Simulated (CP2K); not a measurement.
# Acetonitrile monohydrate: bond lengths and angles

Acetonitrile monohydrate (C₂H₅NO), its geometry optimised with PBE in CP2K. Hydrogen atoms carry no label.

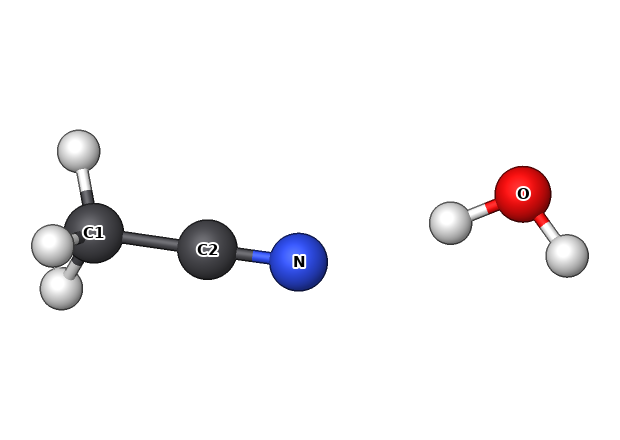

All atoms other than hydrogen lie in one plane, to within 0.01 Å. Among the bonds without hydrogen the shortest is a C–N bond with 1.162 Å, the longest a C–C bond with 1.453 Å.

| bond | length (Å) |
| --- | --- |
| C1–C2 | 1.453 |
| C2–N | 1.162 |

| angle | degrees |
| --- | --- |
| C1–C2–N | 179.5 |

Cost of the run (CP2K, relaxation, PBE, C2H5NO, 9 atoms, basis TZV2P-MOLOPT): 3.7 min of wall time on 2 threads of Arm Neoverse V1, shared host.
